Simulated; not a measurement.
```sh
dft run in.yaml --threads 4 --pin off --events-out ev --progress --plain --max-ram 9574MiB
```

```yaml
crystal:
  periodic: [false, false, false]
  atoms:
    - {symbol: O, position_ang: [0.014559, -0.021178, 2.592765]}
    - {symbol: C, position_ang: [-0.134055, 0.274831, 1.299350]}
    - {symbol: O, position_ang: [0.209441, -0.420329, 0.391179]}
    - {symbol: H, position_ang: [0.444641, -0.888255, 2.642355]}
    - {symbol: H, position_ang: [-0.620356, 1.255105, 1.196351]}
basis:
  gaussian: {orbitals: "def2-TZVPPD.json"}
hamiltonian: {xc: {name: B97M-V}}
```

Describe the molecule in this file.

It has 5 atoms: 1 carbon, 2 hydrogen and 2 oxygen (CH₂O₂). This geometry has Cs symmetry. All atoms lie on one plane. Coordination: 1 O bent; 1 C trigonal planar.

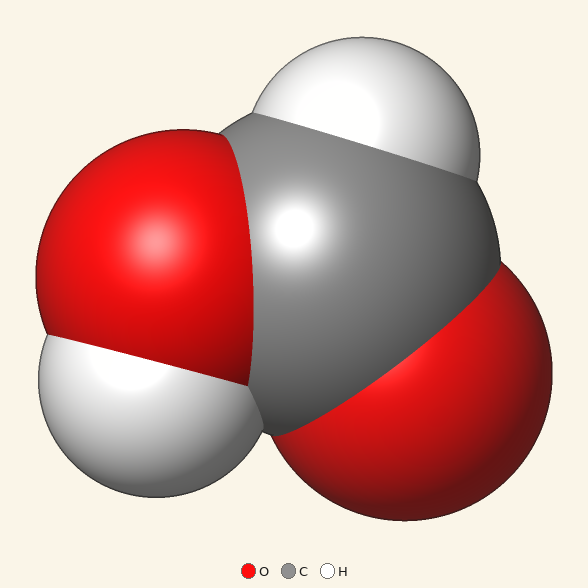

Timing: the B97M-V/def2-TZVPPD run behind this (5 atoms in its input) took 2 s of wall time on 4 threads of Arm Neoverse V2. The host was shared, and the program was a development build.
